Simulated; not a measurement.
**Single-point calculation, with input and output: Ga2SbN**

Ga2SbN (P3m1, 4 atoms in the cell), computed with DFT, PBEsol, plane waves, PAW, no spin polarisation.

Figures and captions count atoms from 1; the log counts them from 0 in places.

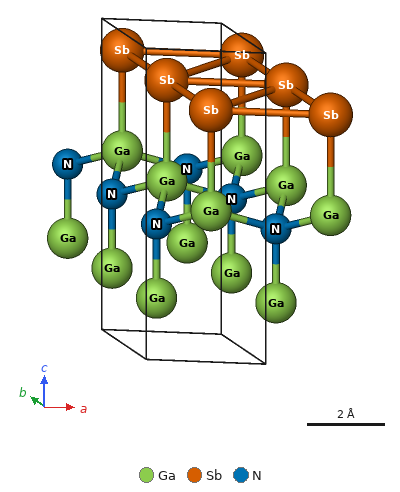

Fig. 1: The structure as given in the input (ball-and-stick view of the cell of the calculation, repeated 2 × 3 × 1, seen slightly off an axis). Near neighbours in the crystal (not all of them lie inside the picture): Ga has 1 N at 2.00 Å; Ga has 3 N at 1.93 Å and 1 Sb at 2.71 Å; Sb has 1 Ga at 2.71 Å and 6 Sb at 3.14 Å; N has 4 Ga at 1.93 to 2.00 Å.

**Results in brief**

```tsv
quantity	value
outcome	converged
space group (tolerance 0.01 Å)	P3m1 (156)
electrons treated	46
free energy	−14273.2602 eV
Fermi energy	9.866 eV
gap on the k-point mesh	none (metallic)
pressure	0.97 GPa
largest force (length of the vector)	0.176 eV/Å
hardware	2 threads of Arm Neoverse N1, 24 GiB of memory available, shared host
wall time	24 s (CPU time 47 s)
peak memory	0.48 GiB
```

**Remarks**

Settings chosen away from the usual ones: hamiltonian.xc set to pbesol (from pbe); scf.n_extra_bands set to 16; scf.mixing.algorithm set to broyden; scf.mixing.beta set to 0.5; scf.mixing.ndim set to 2. Results for this metal are sensitive to the k-point mesh.

**Input file**
```yaml
crystal:
  lattice:
    - [3.1410946783, 0.0, 0.0]
    - [-1.5705473391, 2.7202677871, 0.0]
    - [0.0, 0.0, 8.3900688876]
  atoms:
    - { symbol: Ga, position: [0.3333333333, 0.6666666667, 0.1382266339] }
    - { symbol: Ga, position: [0.6666666667, 0.3333333333, 0.4562685819] }
    - { symbol: Sb, position: [0.6666666667, 0.3333333333, 0.77945491] }
    - { symbol: "N", position: [0.3333333333, 0.6666666667, 0.3760498742] }
basis:
  ecutwfc: 420
kpoints:
  mp_grid: { grid: [12, 12, 6] }
hamiltonian:
  xc: pbesol
scf:
  occupations: { method: fermi_dirac, width: 0.15 }
  n_extra_bands: 16
  mixing: { algorithm: broyden, beta: 0.5, ndim: 2 }
output:
  forces: true
  eigenvalues: true
  stress: true
```

Launched with:
```bash
dft run input.yaml --threads 2 --pin off --max-ram 7168MiB --backend cpu --events-out ev --progress --plain --runs-dir out
```

**Output**
```
scf.n_extra_bands = 16 over 23 filled bands (N_el = 46.0): the run solves 39 bands
Engine: dft, aarch64-unknown-linux-gnu
Pseudopotentials: kind: paw
Pseudopotential: Ga, paw, valence charge 13, recommended cutoff 420 eV (normal), Ga.paw
Pseudopotential: Sb, paw, valence charge 15, recommended cutoff 420 eV (normal), Sb.paw
Pseudopotential: N, paw, valence charge 5, recommended cutoff 420 eV (normal), N.paw
Functional definition: PBEsol
  exchange = pbesol_x
  correlation = pbesol_c
Crystal: 4 atoms, lattice volume = 71.690 Å³
Basis set: ecut = 420 eV, 1373 PW (Γ), exchange–correlation on 48×48×120 points (8 copies of the dense FFT grid, shifted against one another)
Bands: 39, of which v1, the nominal top of the filled ones, is band 23 counted from 1 (22 counted from 0)
Symmetry: 6 space group operations
Space group: P3m1 (ITA 156), of the structure as read, at distance tolerance 4.2e-5 Å
k-points: 100 of 864 (time reversal used)
Non-local potential: Ga, projectors of the file, l = 0: 2, l = 1: 2, l = 2: 3, l = 3: 1
Non-local potential: Sb, projectors of the file, l = 0: 2, l = 1: 2, l = 2: 2, l = 3: 2
Non-local potential: N, projectors of the file, l = 0: 2, l = 1: 2, l = 2: 1
PAW form: soft (Blöchl's): semilocal exchange-correlation on the pseudo side does not see the compensation charge
PAW frozen core: Ga, regenerated for the run's functional, and the local potential with it (the file was generated under x = pbe(κ = 0.804, μ = 0.2195149727645171), c = pbe(β = 0.06672455060314922))
PAW frozen core: Sb, regenerated for the run's functional, and the local potential with it (the file was generated under x = pbe(κ = 0.804, μ = 0.2195149727645171), c = pbe(β = 0.06672455060314922))
PAW frozen core: N, regenerated for the run's functional, and the local potential with it (the file was generated under x = pbe(κ = 0.804, μ = 0.2195149727645171), c = pbe(β = 0.06672455060314922))
PAW one-centre angular grid: Ga, 590 points (default); XC on 64 Gauss nodes
PAW one-centre angular grid: Sb, 590 points (default); XC on 64 Gauss nodes
PAW one-centre angular grid: N, 110 points (default); XC on 64 Gauss nodes
Initial density: superposition of atomic densities (neutral atoms: chi_scale 0, normalization atom), corrected by the library's trained network
Initial wavefunctions: pseudopotential atomic-orbital guess
Functional: x = pbesol(κ = 0.804, μ = 0.12345679012345678), c = pbesol(β = 0.046)
SCF iter   1: F=—  HF=-14273.276272 eV  |F-HF|=—  |Δ(HF+E_count)|=         —  Δρ=6.97e-3  dr2=5.52e-2  ethr=1.77e-3  ⟨swp⟩=6.2  Hψ=18757  notcnv=0  defer=472
preconditioner: auto → Kerker (q_TF=auto, 2.534 Å⁻¹)  [metal: Δε(μ)=0.039 eV  Ē_g=23.695 eV  σ=0.150 eV  W_gap=0.07  n_scr=24 (ndim 2)  ℏωp=29.7 eV  f_vac=0.000  D(μ)=1.21/eV (n_scr^D=4)]
SCF iter   2: F=—  HF=-14273.267337 eV  |F-HF|=—  |Δ(HF+E_count)|=   8.94e-3  Δρ=3.08e-3  dr2=3.17e-2  ethr=1.20e-4  ⟨swp⟩=1.1  Hψ=4715  notcnv=0  defer=475  κ⁻¹=1.0e0(r=1)
SCF iter   3: F=—  HF=-14273.263815 eV  |F-HF|=—  |Δ(HF+E_count)|=   3.52e-3  Δρ=1.73e-3  dr2=1.60e-2  ethr=6.90e-5  ⟨swp⟩=1.0  Hψ=3297  notcnv=0  defer=475  κ⁻¹=1.7e-1(r=2)
SCF iter   4: F=—  HF=-14273.260604 eV  |F-HF|=—  |Δ(HF+E_count)|=   3.21e-3  Δρ=1.03e-3  dr2=1.78e-3  ethr=3.48e-5  ⟨swp⟩=1.0  Hψ=3299  notcnv=0  defer=475  κ⁻¹=2.7e-2(r=2)
SCF iter   5: F=—  HF=-14273.260297 eV  |F-HF|=—  |Δ(HF+E_count)|=   3.07e-4  Δρ=4.17e-4  dr2=3.72e-4  ethr=3.86e-6  ⟨swp⟩=1.2  Hψ=3472  notcnv=0  defer=475  κ⁻¹=3.3e-2(r=2)
SCF iter   6: F=—  HF=-14273.260222 eV  |F-HF|=—  |Δ(HF+E_count)|=   7.42e-5  Δρ=2.24e-4  dr2=4.13e-5  ethr=8.08e-7  ⟨swp⟩=2.0  Hψ=4147  notcnv=0  defer=475  κ⁻¹=5.0e-2(r=2)
SCF iter   7: F=—  HF=-14273.260218 eV  |F-HF|=—  |Δ(HF+E_count)|=   4.60e-6  Δρ=1.59e-4  dr2=1.27e-5  ethr=8.99e-8  ⟨swp⟩=2.8  Hψ=5400  notcnv=0  defer=475  κ⁻¹=4.3e-2(r=2)
SCF iter   8: F=—  HF=-14273.260218 eV  |F-HF|=—  |Δ(HF+E_count)|=   1.80e-7  Δρ=6.85e-5  dr2=4.39e-6  ethr=2.77e-8  ⟨swp⟩=1.0  Hψ=3300  notcnv=0  defer=475  κ⁻¹=8.9e-2(r=2)
SCF iter   9: F=—  HF=-14273.260217 eV  |F-HF|=—  |Δ(HF+E_count)|=   3.97e-7  Δρ=2.09e-5  dr2=1.61e-6  ethr=9.54e-9  ⟨swp⟩=1.0  Hψ=3297  notcnv=0  defer=475  κ⁻¹=1.6e-1(r=2)
SCF iter  10: F=—  HF=-14273.260217 eV  |F-HF|=—  |Δ(HF+E_count)|=   7.29e-8  Δρ=2.22e-5  dr2=7.04e-7  ethr=3.49e-9  ⟨swp⟩=1.9  Hψ=4437  notcnv=0  defer=475  κ⁻¹=6.2e-2(r=2)
SCF iter  11: F=—  HF=-14273.260217 eV  |F-HF|=—  |Δ(HF+E_count)|=   8.06e-8  Δρ=7.69e-6  dr2=2.46e-7  ethr=1.53e-9  ⟨swp⟩=2.2  Hψ=4542  notcnv=0  defer=475  κ⁻¹=3.9e-1(r=2)
SCF iter  12: F=-14273.260217 eV  HF=-14273.260217 eV  |F-HF|=6.20e-8  |Δ(HF+E_count)|=   4.94e-8  Δρ=5.94e-6  dr2=8.66e-8  ethr=2.17e-10  ⟨swp⟩=12.3  Hψ=19596  notcnv=0
SCF 1 converged in 12 iterations: F = -14273.260217 eV  dr2 = 8.66e-8
  greatest PAW one-centre occupation: 0.997 electrons in one spin orbital (limit 2), on the Sb atom at site 2 (counted from 0), in its partial waves of l = 2
```

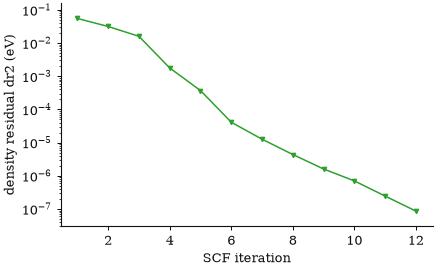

Fig. 2: Convergence of the self-consistent field: density residual dr2 against the SCF iteration. The residual falls at every step.

```
SCF converged after 12 iterations
Stability not checked: this state was not tested for a lower state beside it, because the mixer in use, unlike msr1, does not test its closes by its own steps (another_mixer; see scf.mixing.algorithm and scf.lower_state_search)
Free energy (F): -14273.260217 eV
Harris-Foulkes:  -14273.260217 eV  (|F-HF|=6.20e-8)
Internal energy: -14273.169199 eV  (E = F + TS)
E sigma→0 (E₀):  -14273.214708 eV
Entropy (-TS):   -0.091018 eV (-22.755 meV/atom)
Fermi energy:    9.866106 eV
--- Per-component energies (eV) ---
  E_band       = -215.626769
  E_kinetic    = 568.889435
  E_local      = -5591.907669  (includes V_loc(G=0)·N_el)
  E_nonlocal   = 1262.594749
  E_hartree    = 2584.329462
  E_xc         = -334.039939
  E_vxc        = -288.738784  (∫ρ·V_xc dr)
  E_paw        = -8520.800043  (= ΣΔE_a)
  E_vpaw       = -1335.114369  (= ΣTr[D̂ρ^β])
  E_aug_tail   = -0.000090  (compensation charges beyond the density's cutoff)
  E_ewald      = -4244.321015
  E_core_change = 2.085911  (= ΣΔE_core)
  E_smearing   = -0.091018  (= −TS)
  E_closure    = 0.000000  (closes the sum)
  Σ components = -14273.260217   (vs F -14273.260217, Δ=0.00e0)
--- Forces (eV/Å), atoms counted from 1 ---
  atom   1  Ga    -0.00000000     0.00000000     0.17552005
  atom   2  Ga     0.00000000     0.00000000    -0.13780964
  atom   3  Sb    -0.00000000     0.00000000    -0.06565564
  atom   4  N     -0.00000000    -0.00000000     0.02791376
  max |Σ_I F_I| component: 3.15e-5 eV/Å
--- Stress (GPa, compression-positive) ---
        0.950829      -0.000000      -0.000000
       -0.000000       0.950829       0.000000
       -0.000000       0.000000       1.021056
  P = ⅓ Tr σ = 0.9742 GPa (9.742 kbar)
--- Band table (eV; the first three rows and the last of 100) ---
  k-point 0: bands = ["-19.1277", "-19.1277", "-19.0212", "-18.9451", "-18.9451", "-6.6640", "-4.7078", "-4.6724", "-4.6724", "-4.6504", "-4.6504", "-4.5004", "-4.5004", "-4.3836", "-4.3836", "-4.2552", "-2.2300", "1.3366", "5.6373", "6.3230", "8.4175", "8.4175", "12.6066", "14.0629", "16.3421", "16.3421", "17.4106", "19.3766", "19.3766", "20.0929", "20.0929", "21.2422", "21.5000", "22.0293", "22.0293", "22.9395", "23.8817", "24.1534", "24.1534"]
  k-point 1: bands = ["-19.1277", "-19.1277", "-19.0212", "-18.9452", "-18.9452", "-6.6633", "-4.7060", "-4.6724", "-4.6724", "-4.6504", "-4.6504", "-4.5004", "-4.5004", "-4.3836", "-4.3836", "-4.2570", "-2.2494", "1.4683", "4.8596", "7.1923", "8.4174", "8.4174", "12.1208", "14.3867", "16.3391", "16.3391", "17.2354", "19.4065", "19.4065", "20.0458", "20.0458", "21.2621", "21.5366", "22.0648", "22.0648", "23.1405", "23.8504", "24.2690", "24.2690"]
  k-point 2: bands = ["-19.1277", "-19.1277", "-19.0212", "-18.9452", "-18.9452", "-6.6619", "-4.7024", "-4.6725", "-4.6725", "-4.6504", "-4.6504", "-4.5004", "-4.5004", "-4.3836", "-4.3836", "-4.2606", "-2.2868", "1.7978", "4.0015", "8.3251", "8.4176", "8.4176", "11.1963", "14.8619", "16.3332", "16.3332", "16.8806", "19.4822", "19.4822", "19.9371", "19.9371", "21.2928", "21.5968", "22.1418", "22.1418", "23.2255", "24.2215", "24.5225", "24.5225"]
  k-point 99: bands = ["-19.0575", "-19.0573", "-18.9907", "-18.9905", "-18.9263", "-6.1069", "-4.6436", "-4.6250", "-4.6160", "-4.5909", "-4.5662", "-4.5009", "-4.4505", "-4.4249", "-4.3775", "-2.4881", "2.3028", "3.3864", "4.4717", "5.1427", "6.5840", "6.7490", "9.0783", "9.3872", "10.2186", "10.4520", "13.8139", "15.8704", "16.1040", "17.3982", "18.1338", "19.0166", "21.3146", "21.4488", "22.9835", "23.3214", "25.8037", "26.5089", "26.7365"]
```

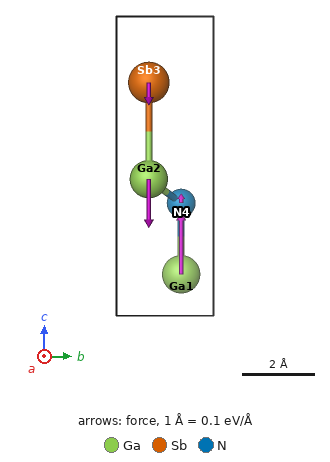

Fig. 3: Forces on the atoms as pink arrows (ball-and-stick view of the cell of the calculation, along the a axis; atoms are numbered from 1 in the order of the input). The largest act on Ga1 (0.18 eV/Å); Ga2 (0.14 eV/Å); Sb3 (0.07 eV/Å). The geometry is not a stationary point of this energy.

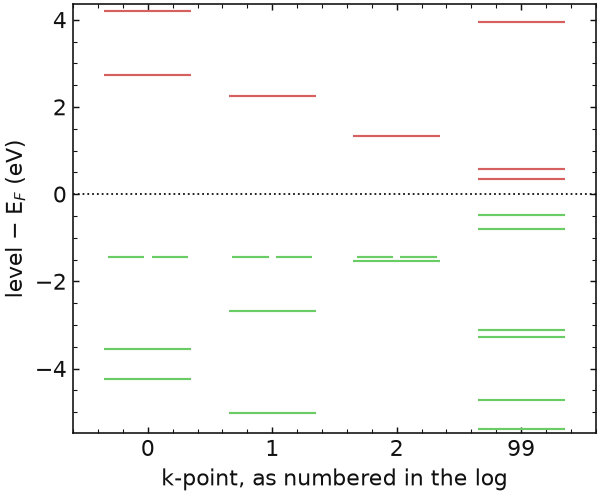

Fig. 4: Kohn–Sham levels near the Fermi level (dotted) at the few k-points that the log prints; levels within 0.02 eV of each other stand side by side. The system is metallic on the full mesh.
